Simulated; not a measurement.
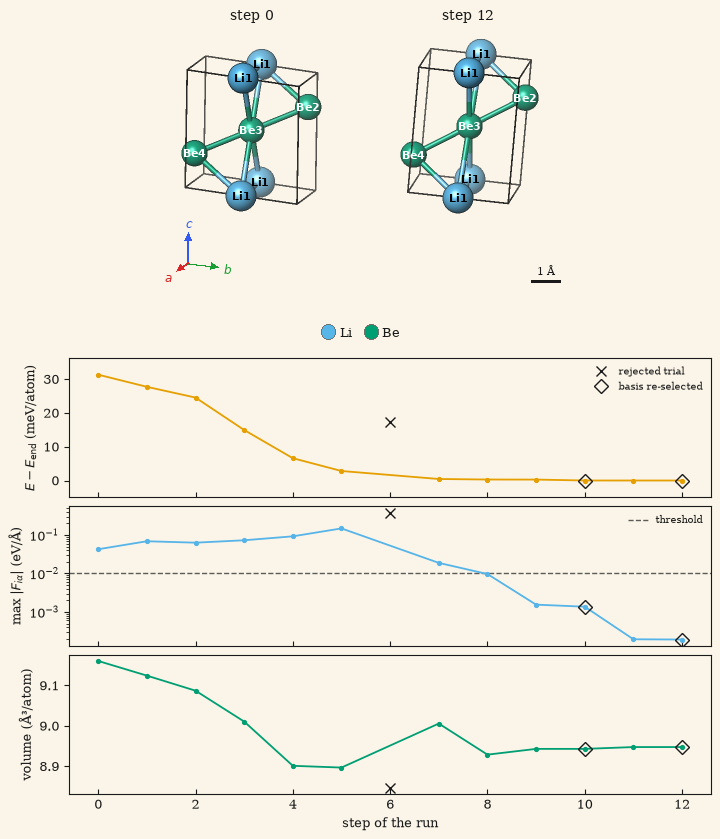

First and last geometry of a relaxation of solid LiBe$_{3}$ (built on the random type), with the history of the run. Style: ball-and-stick. Shown: the cell of the calculation, slightly off an axis.

Case: random cell without symmetry.

Computed with an electronic-structure code, DFT PBE, scalar-relativistic, plane waves, PAW.

Input
```yaml
crystal:
  lattice:
    - [2.2142361662, 0.0, 0.0]
    - [-0.8890482454, 3.9296979315, 0.0]
    - [-0.24366467, -0.5804762396, 4.2111665681]
  atoms:
    - { symbol: Li, position: [0.0, 0.5, 0.0] }
    - { symbol: Be, position: [0.2327402919, 0.9597761373, 0.7303192549] }
    - { symbol: Be, position: [0.5, 0.5, 0.5] }
    - { symbol: Be, position: [0.7672597081, 0.0402238627, 0.2696807451] }
basis:
  ecutwfc: 420
kpoints:
  mp_grid: { grid: [22, 12, 12] }
hamiltonian:
  xc: pbe
scf:
  occupations: { method: gaussian, width: 0.1 }
output:
  forces: true
  stress: true
  eigenvalues: true
relax:
  adjacent_minimum: "off"
  f_tol: 0.01
  max_steps: 80
  cell: { stress_tol: 0.05 }
```

Command:
```bash
dft run input.yaml --threads 1 --pin off --max-ram 2560MiB --backend cpu --events-out ev --progress --plain --runs-dir out
```

**What do the curves and the structures tell?**

It converged. After 9 accepted moves (12 points after the start) the energy has fallen by 31.3 meV per atom. The largest force component goes from 0.043 to 0.00019 eV/Å. Pressure: 0.00 GPa at the start and 0.00 GPa at the end. The line search rejected the trial step at point 6 of the run, counted from 0. The SCF was repeated twice at an unchanged geometry on a basis and grid sized afresh for the cell, which shifted the energy by 0.3 meV per atom at most. The largest moves relative to the cell, 0.15 Å, are those of Be2 and Be4. Be2 goes along +b. Li stays in place. Cell: a 2.214 → 2.216 Å (+0.1 %), b 4.029 → 3.646 Å (−9.5 %), c 4.258 → 4.510 Å (+5.9 %), α 96.9° → 90.0°, β 93.3° → 100.9°, γ 102.7° → 90.0°. Volume −2.3 %. Near-neighbour distances that change, for instance: Be2–Be3 2.254 → 2.538 Å, Li1–Be3 2.455 → 2.694 Å, Be2–Be3 (another image) 2.462 → 2.237 Å, Be2–Be4 2.367 → 2.592 Å. The space group (tolerance 0.01 Å) goes from P-1 (No. 2) to P2/m (No. 10).

```tsv
step	E − E(0), meV/atom	largest force component, eV/Å	pressure, GPa	volume, Å³/atom	note
0	0.00	0.0426	0.00	9.161	
1	-3.59	0.0687	0.03	9.124	
2	-6.78	0.0631	0.01	9.087	
3	-16.37	0.0729	0.06	9.011	
4	-24.72	0.0923	0.74	8.901	
5	-28.51	0.1481	0.60	8.897	
6	-13.87	0.3828	1.35	8.846	rejected
7	-30.87	0.0188	-0.54	9.006	
8	-31.03	0.0097	0.15	8.929	
9	-31.04	0.0015	0.01	8.943	
10	-31.32	0.0014	0.04	8.943	same geometry, new basis
11	-31.32	0.0002	0.00	8.948	
12	-31.32	0.0002	0.00	8.948	same geometry, new basis
```

Run time: the PBE cell relaxation behind this (4 atoms in its input) took 4.6 min (wall time) on one thread of Intel Xeon 6975P-C (Granite Rapids), with a peak memory of 0.92 GiB. The host was shared, so the time is rough. The program was a development build.
